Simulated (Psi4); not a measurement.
**wB97M-V/def2-SVPD run of C2H2S (ethynethiol)**

Aim: the vertical electron affinity of C2H2S (ethynethiol) at wB97M-V/def2-SVPD, from 2 runs. 

Program for the calculation: Psi4 1.11.

1 further run of the same task is left out (set aside as unsound or not needed).

### Step 1. The structure to begin with

The species is C2H2S (5 atoms), meant as a singlet with charge 0. As SMILES, `C#CS`. The shape is that of a PBE0-D4/def2-TZVP optimisation.

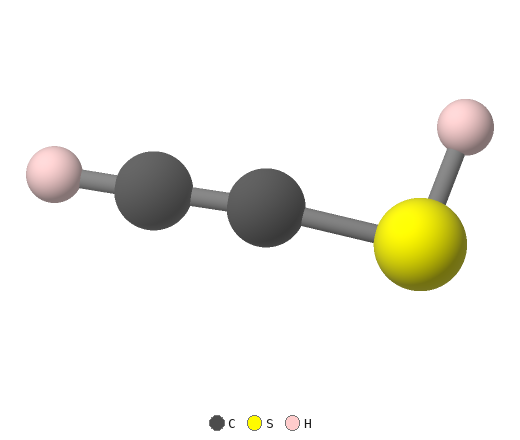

Viewed from a chosen angle; carbon dark grey, sulfur yellow, hydrogen pink.

### Step 2. The energy at wB97M-V/def2-SVPD

input.dat

```
memory 1600 mb

molecule molecule1 {
  0 1
  C     -1.196800    -0.342000     0.001900
  C      0.000700    -0.223700     0.026100
  S      1.678900    -0.197600     0.083400
  H     -2.256800    -0.433400    -0.021800
  H      1.823900     1.123100    -0.131000
  symmetry c1
  no_reorient
  no_com
}

set {
  puream true
  e_convergence 1e-09
  d_convergence 1e-08
  scf_type pk
  dft_radial_points 99
  dft_spherical_points 590
}

result, w = energy("wb97m-v/def2-SVPD", return_wfn=True)
```

Launch:

```bash
psi4 input.dat output.dat -n 1
```

output.dat:

```text
[...]
  Running in c1 symmetry.
[...]
  Nuclear repulsion =   78.999381575899974
[...]
  Multiplicity = 1
[...]
  Nalpha       = 15
  Nbeta        = 15
[...]
    Number of basis functions: 83
[...]
   @RKS iter   1:  -475.18837517487697   -4.26259e-01   4.98107e-03 ADIIS/DIIS
[...]
   @RKS iter  12:  -475.29262699846663   -9.72022e-12   4.59945e-09 DIIS
[...]
    Orbital Energies [Eh]
    ---------------------
    Doubly Occupied:
       1A    -89.214096     2A    -10.390060     3A    -10.369211
       4A     -8.162271     5A     -6.078883     6A     -6.075066
       7A     -6.069028     8A     -0.939325     9A     -0.842589
      10A     -0.649484    11A     -0.591389    12A     -0.506917
      13A     -0.455299    14A     -0.389136    15A     -0.336126
[...]
  @RKS Final Energy:  -475.29262699846663
   => Energetics <=
    Nuclear Repulsion Energy =             78.9993815758999745
    One-Electron Energy =                -809.0579674678425590
    Two-Electron Energy =                 282.4654597818877164
    DFT Exchange-Correlation Energy =     -27.8222744709140670
    Empirical Dispersion Energy =           0.0000000000000000
    VV10 Nonlocal Energy =                  0.1227735825023043
    Total Energy =                       -475.2926269984666305
[...]
 Multipole Moments:
 ------------------------------------------------------------------------------------
     Multipole            Electronic (a.u.)      Nuclear  (a.u.)        Total (a.u.)
 ------------------------------------------------------------------------------------
 L = 1.  Multiply by 2.5417464519 to convert [e a0] to [Debye]
 Dipole X            :        -36.4587091           36.3827081           -0.0760010
 Dipole Y            :         11.3971652          -11.0853224            0.3118428
 Dipole Z            :         -2.6050316            2.5503744           -0.0546573
 Magnitude           :                                                    0.3255910
[...]
```

It took 39 s on 1 thread of AMD EPYC 9R45 (Zen 5), shared host; peak memory 1.1 GiB.

### Step 3. The doublet anion at the same level

c2h2s.in

```
memory 1600 MB

molecule {
  -1 2
  C     -1.196800    -0.342000     0.001900
  C      0.000700    -0.223700     0.026100
  S      1.678900    -0.197600     0.083400
  H     -2.256800    -0.433400    -0.021800
  H      1.823900     1.123100    -0.131000
  units angstrom
  symmetry c1
  no_reorient
  no_com
}

set basis def2-SVPD
set reference uks
set puream true
set e_convergence 1e-09
set d_convergence 1e-08
set scf_type pk
set dft_radial_points 99
set dft_spherical_points 590
set maxiter 100

E, wfn = energy("wb97m-v", return_wfn=True)
```

Launch:

```bash
psi4 c2h2s.in c2h2s.out -n 1
```

c2h2s.out:

```text
[...]
  Running in c1 symmetry.
[...]
  Nuclear repulsion =   78.999381575899974
[...]
  Multiplicity = 2
[...]
  Nalpha       = 16
  Nbeta        = 15
[...]
    Number of basis functions: 83
[...]
   @UKS iter   1:  -474.92755500739003   -1.65439e-01   7.90325e-03 DIIS/ADIIS
[...]
   @UKS iter  23:  -475.23882077749590   -9.83391e-12   7.27059e-09 DIIS
[...]
   @S^2 Observed:                7.513400829E-01
[...]
    Orbital Energies [Eh]
    ---------------------
    Alpha Occupied:
       1A    -89.004994     2A    -10.217615     3A    -10.187843
       4A     -7.955480     5A     -5.871728     6A     -5.867674
       7A     -5.862694     8A     -0.749144     9A     -0.661846
      10A     -0.478450    11A     -0.400682    12A     -0.317614
      13A     -0.273722    14A     -0.211969    15A     -0.152179
      16A      0.055942
    Alpha Virtual:
      17A      0.194141    18A      0.211174    19A      0.226819
      20A      0.231365    21A      0.252981    22A      0.285071
      23A      0.304787    24A      0.321603    25A      0.348532
[...]
  @UKS Final Energy:  -475.23882077749590
   => Energetics <=
    Nuclear Repulsion Energy =             78.9993815758999745
    One-Electron Energy =                -814.7324321487685665
    Two-Electron Energy =                 288.2471773221340072
    DFT Exchange-Correlation Energy =     -27.8775944319960445
    Empirical Dispersion Energy =           0.0000000000000000
    VV10 Nonlocal Energy =                  0.1246469052347071
    Total Energy =                       -475.2388207774959028
[...]
 Multipole Moments:
 ------------------------------------------------------------------------------------
     Multipole            Electronic (a.u.)      Nuclear  (a.u.)        Total (a.u.)
 ------------------------------------------------------------------------------------
 L = 1.  Multiply by 2.5417464519 to convert [e a0] to [Debye]
 Dipole X            :        -38.5985101           36.3827081           -2.2158019
 Dipole Y            :         10.0858943          -11.0853224           -0.9994281
 Dipole Z            :         -2.4444706            2.5503744            0.1059038
 Magnitude           :                                                    2.4330743
[...]
```

Run time: 88 s. Hardware: 1 thread of AMD EPYC 9R45 (Zen 5), shared host; peak memory 1.1 GiB.

### Step 4. Outcome

At wB97M-V/def2-SVPD:

| quantity | value |
| --- | --- |
| singlet C2H2S: total energy | -475.29263 Eh |
| singlet C2H2S: dipole moment | 0.83 D |
| singlet C2H2S: HOMO energy | -9.15 eV |
| singlet C2H2S: LUMO energy | 1.15 eV |
| singlet C2H2S: HOMO–LUMO gap | 10.29 eV |
| doublet anion: total energy | -475.23882 Eh |
| doublet anion: HOMO energy (highest over α and β) | 1.52 eV |
| doublet anion: LUMO energy (lowest over α and β) | 5.10 eV |
| doublet anion: ⟨S²⟩ | 0.751 |
| vertical electron affinity (to the doublet anion) | -1.464 eV |

What this shows: The anion lies 1.46 eV (34 kcal/mol) above the neutral: the electron isn't bound at this level, and such a value depends on the basis. The HOMO (doublet anion) lies at positive energy, 1.52 eV; only total energies tell whether the electron is bound.
